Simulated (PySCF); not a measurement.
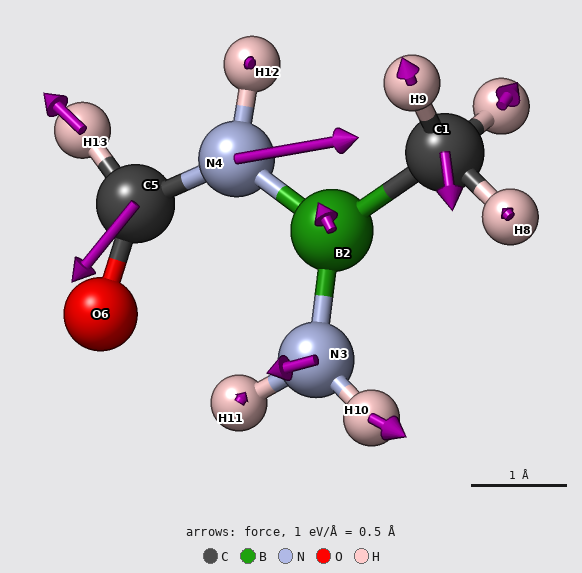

Starting geometry of C$_{2}$H$_{7}$BN$_{2}$O with the computed forces as purple arrows. The picture is a ball-and-stick view, seen at a tilt.

The start comes from GFN2-xTB. Its atoms were then displaced at random by about 0.01 Å.

These are results of PBE0-D3(BJ)/def2-SVP geometry optimisation, gas phase in PySCF 2.14.0, density-fitted response routines, not measurements. 

Is this structure relaxed? If not, where do the atoms go?

Answer. It isn't relaxed: the largest force vector, on an N atom, is 3.09 eV/Å. The final displacements follow the starting forces only in part (cosine between the two patterns 0.63). The atom that moves furthest after the best rigid fit is an H atom (0.052 Å). Largest moves by element: H 0.052 Å, N 0.035 Å, C 0.035 Å, O 0.007 Å, B 0.004 Å. Near-neighbour distances that change, for instance: C–N 1.312 → 1.362 Å, C–H 1.080 → 1.118 Å, B–N 1.491 → 1.469 Å, H–N 0.990 → 1.009 Å. Bond angles that change, for instance: B–N–H 126.4° → 122.9°, B–N–H 115.1° → 118.5°, H–C–H 109.5° → 106.6°. After 8 geometry steps the energy has fallen by 0.143 eV. Cost: 40 s on 1 thread of Arm Neoverse V2, on a shared host.
